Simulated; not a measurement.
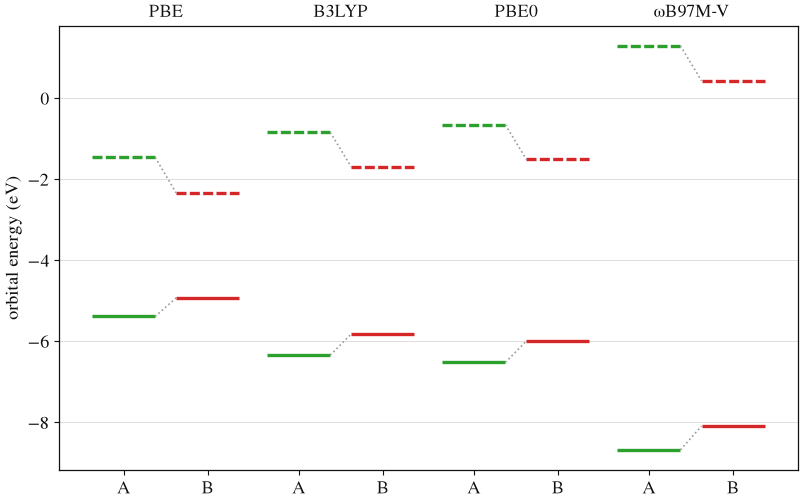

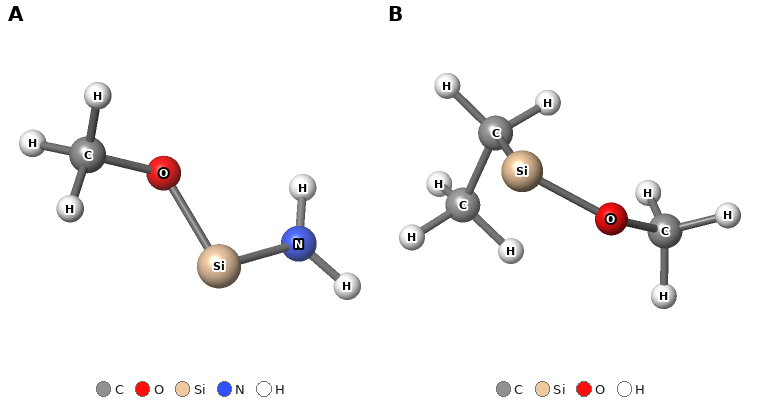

One change: A, CH₅NOSi (SMILES CO[Si]N), becomes B, C₃H₈OSi (SMILES CC[Si]OC). NH₂ on Si is replaced by C₂H₅. HOMO (solid) and LUMO (dashed) computed in def2-TZVPP at PBE0-D4/def2-TZVP geometries, both minima by their frequencies, gas phase. Empty levels above zero depend strongly on the basis.

**What does the change do to HOMO and LUMO?**

PBE: the HOMO rises by 0.46 eV, the LUMO falls by 0.88 eV, and the separation goes from 3.93 to 2.59 eV. B3LYP: the HOMO rises by 0.52 eV, the LUMO falls by 0.85 eV, and the separation goes from 5.50 to 4.12 eV. PBE0: the HOMO rises by 0.53 eV, the LUMO falls by 0.86 eV, and the separation goes from 5.86 to 4.48 eV. ωB97M-V: the HOMO rises by 0.59 eV, the LUMO falls by 0.86 eV, and the separation goes from 9.97 to 8.52 eV.

**Do the functionals agree on the effect?**

They agree on the direction for both levels; the HOMO shift lies between 0.46 and 0.59 eV and the LUMO shift between −0.88 and −0.85 eV, while the separations themselves differ by up to 6.0 eV between functionals.

Caveats: one conformer of each flexible molecule.
